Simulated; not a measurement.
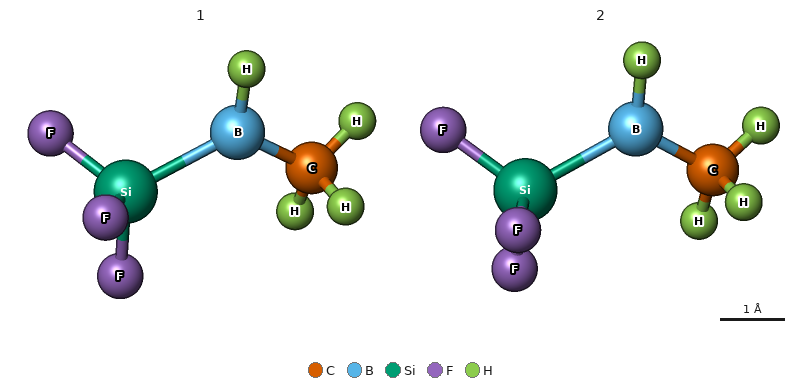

Two geometries of CH4BF3Si, drawn at one scale. One is the start of a relaxation, the other its converged end. Style: ball-and-stick. Shown at a tilt.

Theory: RKS PBE0-D4/def2-TZVP. Set-up: force threshold 0.005 eV/Å; at most 150 steps.

Which one is relaxed?

Structure 1 is the relaxed one. The start comes from PBE-D4/def2-SVP. After 15 accepted moves (16 points after the start) the energy has fallen by 11.7 kJ/mol. Largest force component: 1.3 eV/Å at the start, 0.0046 eV/Å at the end. The line search rejected the trial step at point 10 of the run, counted from 0. The largest moves after the best rigid fit, 0.28 Å, are those of F atoms. Largest moves by element: F 0.28 Å, H 0.24 Å, B 0.11 Å, C 0.05 Å, Si 0.04 Å. Near-neighbour distances that change, for instance: F–Si 1.629 → 1.586 Å, B–H 1.218 → 1.198 Å, C–H 1.126 → 1.108 Å, C–H 1.108 → 1.091 Å. Bond angles that change, for instance: B–Si–F 113.4° → 111.4°. The run took roughly 4 core-minutes on a shared host.
